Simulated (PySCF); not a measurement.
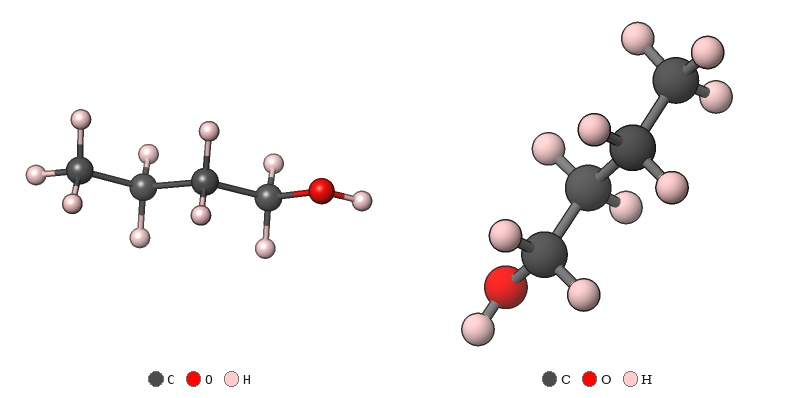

Two views of one molecule.

What does the picture show?

It has 15 atoms: 4 carbon, 10 hydrogen and 1 oxygen (C4H10O). SMILES: `CCCCO`. It has no ring. Among its groups: alcohol. This geometry has Cs symmetry. Coordination: 4 C tetrahedral; 1 O bent.

More results for the same structure follow; atom numbers are the same in all pictures, views and colours differ. The computed structure is the end point of a PBE0-D3(BJ)/def2-SVP optimisation. No frequency run is at hand to confirm it as a minimum.

Geometry

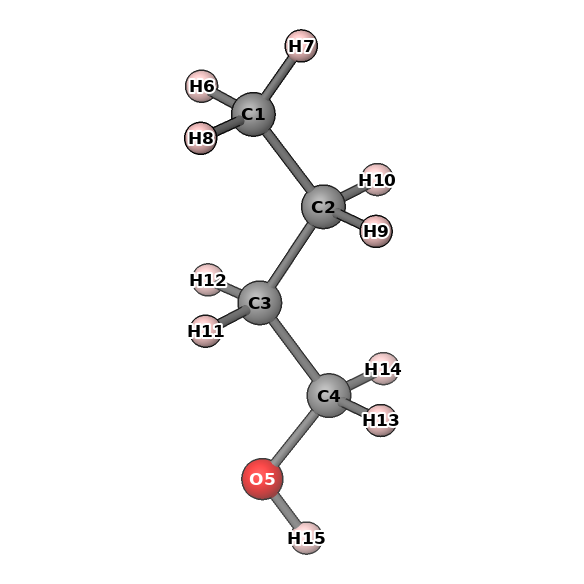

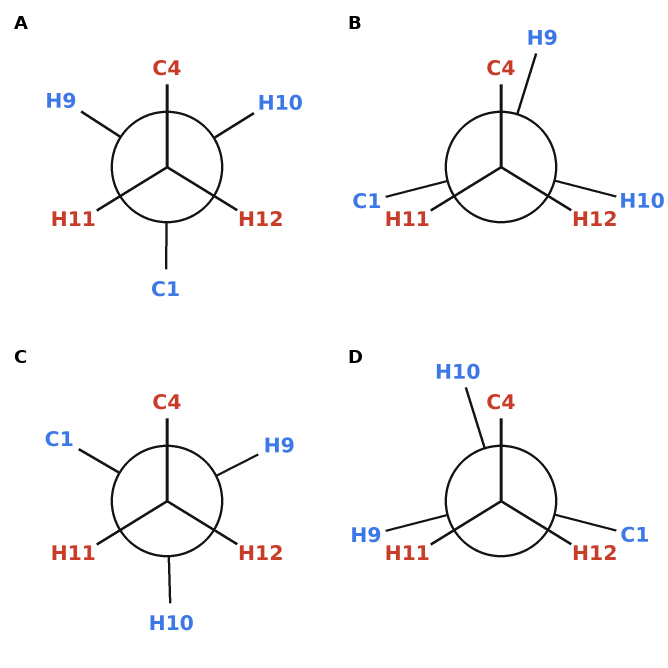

Atoms fade into the background with distance from the viewer. Bonds that would overlap in a projection are set slightly apart. No frequency run is at hand to confirm it as a minimum.

Question: Which Newman projection shows the view along C3–C2, with C3 in front?

Answer: A. The torsion angle C4–C3–C2–C1 is −179°, antiperiplanar (anti).

Levels of theory compared

No frequency run is at hand to confirm it as a minimum. Program: PySCF 2.14.0.

At this fixed geometry, give HOMO energy (eV), dipole (D) at these levels: B97-2/pcSseg-1; BHandHLYP/pcSseg-1; CAM-B3LYP/pcSseg-1; LC-wPBE/pcSseg-1; PBE0/6-311+G(2d,p); PBE0/6-31G; PBE0/6-31G*; PBE0/STO-3G; PBE0/def2-SVP; PBE0/def2-TZVP; WP04/pcSseg-1; ωB97X-D/pcSseg-1.

| level | HOMO energy (eV) | dipole (D) |
| --- | --- | --- |
| B97-2/pcSseg-1 | −7.41 | 1.57 |
| BHandHLYP/pcSseg-1 | −9.33 | 1.65 |
| CAM-B3LYP/pcSseg-1 | −9.16 | 1.61 |
| LC-wPBE/pcSseg-1 | −10.52 | 1.64 |
| PBE0/6-311+G(2d,p) | −7.81 | 1.56 |
| PBE0/6-31G | −7.41 | 1.82 |
| PBE0/6-31G* | −7.40 | 1.50 |
| PBE0/STO-3G | −4.01 | 1.27 |
| PBE0/def2-SVP | −7.52 | 1.49 |
| PBE0/def2-TZVP | −7.76 | 1.50 |
| WP04/pcSseg-1 | −8.83 | 1.61 |
| ωB97X-D/pcSseg-1 | −9.66 | 1.61 |

Quadrupole coupling

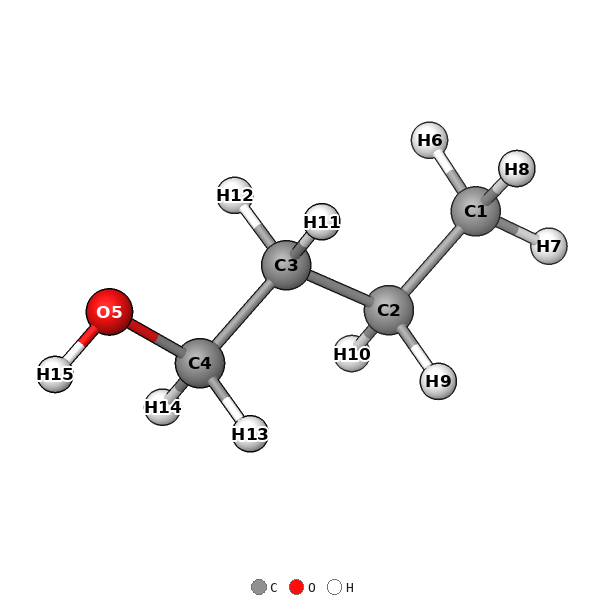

No frequency run is at hand to confirm it as a minimum. Electric field gradients from the ground-state density, PBE0/6-31G (PySCF 2.14.0), non-relativistic apart from any core potentials.

Give the largest field-gradient component, the quadrupole coupling constant and the asymmetry for 17O at O5 (Q = −25.6 mb).

| atom | V_zz (a.u.) | e²qQ/h (MHz) | η |
| --- | --- | --- | --- |
| O5 | −1.970 | 11.85 | 0.80 |

NMR shielding

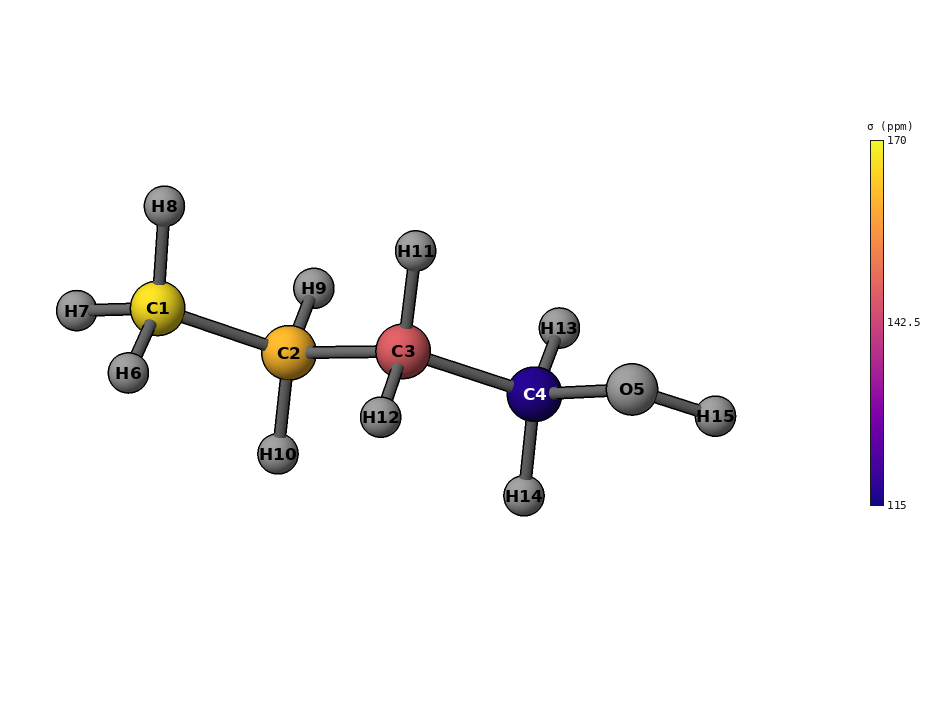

Atoms are coloured by their isotropic NMR shieldings (C only, the others grey). No frequency run is at hand to confirm it as a minimum. Method: GIAO B97-2/pcSseg-1 NMR shielding, non-relativistic, gas phase (PySCF 2.14.0).

Question: Which C atom is the most shielded (lowest chemical shift)?

Answer: C1 (166.7 ppm).

Question: Which C atom is the least shielded (highest chemical shift)?

Answer: C4 (117.2 ppm).

Question: How wide is the range of C shifts?

Answer: 49.5 ppm.

List the isotropic NMR shieldings of the C atoms.

```
atom  σ (ppm)
  C1    166.7
  C2    161.5
  C3    147.2
  C4    117.2
```

Cost: 12 timed runs behind this (inputs of 15 atoms) took 2.1 to 36 s of wall time each (median 8.7 s), on one thread of Arm Neoverse V2. For example: PBE0/STO-3G NMR shielding, 2.1 s; PBE0/6-31G* NMR shielding, 5.1 s; B97-2/pcSseg-1 NMR shielding, 7.6 s; CAM-B3LYP/pcSseg-1 NMR shielding, 10 s; LC-wPBE/pcSseg-1 NMR shielding, 15 s; PBE0-D3(BJ)/def2-SVP geometry optimisation, 36 s. This isn't a like-for-like benchmark. The hosts were shared with other jobs.
